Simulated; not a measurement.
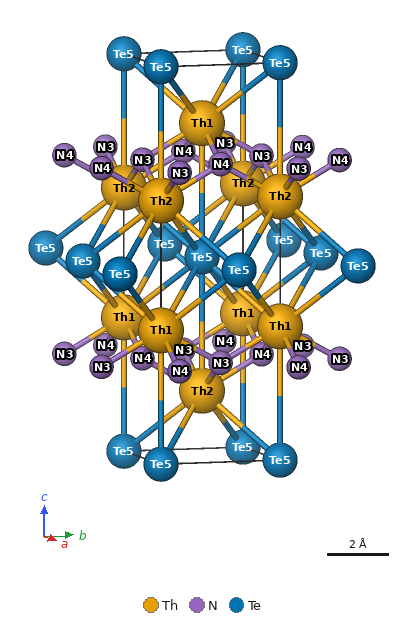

The structure (ball-and-stick view of the cell 2 times as large as that of the calculation, set on its symmetry axes, seen slightly off an axis; bonded neighbours outside the cell are drawn too; atoms are numbered from 1 in the order of the input).

## Single-point calculation of Th$_{2}$TeN$_{2}$

The run: single-point calculation of Th$_{2}$TeN$_{2}$ (I4/mmm, 5 atoms in the cell). Method and program: DFT, PBE, plane waves, PAW.

The structure was built on a prototype by a generator; it need not be a known phase.

## Input
```yaml
crystal:
  lattice:
    - [-2.0528493612, 2.0528493612, 6.5825986646]
    - [2.0528493612, -2.0528493612, 6.5825986646]
    - [2.0528493612, 2.0528493612, -6.5825986646]
  atoms:
    - { symbol: Th, position: [0.3366100345, 0.3366100345, 0.0] }
    - { symbol: Th, position: [0.6633899655, 0.6633899655, 0.0] }
    - { symbol: "N", position: [0.75, 0.25, 0.5] }
    - { symbol: "N", position: [0.25, 0.75, 0.5] }
    - { symbol: Te, position: [0.0, 0.0, 0.0] }
basis:
  ecutwfc: 420
  ecutrho_ratio: 4
kpoints:
  mp_grid: { grid: [8, 8, 8] }
hamiltonian:
  xc: pbe
scf:
  occupations: { method: fermi_dirac, width: 0.3 }
  n_extra_bands: 0
  max_iter: 60
output:
  forces: true
  stress: true
```

Run on 4 threads of Arm Neoverse V2, 24 GiB of memory available, shared host.

Launched with:
```bash
dft run input.yaml --threads 4 --pin off --max-ram 8192MiB --backend cpu --events-out ev --progress --plain --runs-dir out
```

## Log
```
Error: inconsistent input (scf.n_extra_bands, scf.occupations.method): n_bands = 25 leaves no empty band above the 25 bands per channel that the deck's 50 electrons occupy, and the occupations search for the Fermi level (a smearing at a finite width, or tetrahedra): a level found among occupied bands alone can fill a metal as an insulator; raise scf.n_extra_bands until at least 26 bands are solved (omitted, it auto-derives to 33) (see scf.n_extra_bands in the input reference)
```

## Outcome

| quantity | value |
| --- | --- |
| outcome | refused by the program |
| space group (tolerance 0.01 Å) | I4/mmm (139) |

## What went wrong

The input was spoiled on purpose: too few bands (`scf.n_extra_bands` and `scf.occupations`). Smearing needs empty bands above the Fermi level. The program refused the input: “inconsistent input (scf.n_extra_bands, scf.occupations.method): n_bands = 25 leaves no empty band above the 25 bands per channel that the deck's 50 electrons occupy, and the occupations search for the Fermi level (a smearing at a finite width, or tetrahedra): a level found among occupied bands alone can fill a metal as an insulator …”

Time and hardware: the run behind this (5 atoms in its input) lasted 0.07 s of wall time on 4 threads of Arm Neoverse V2. The machine was shared, so the time is rough. The program was a development build.
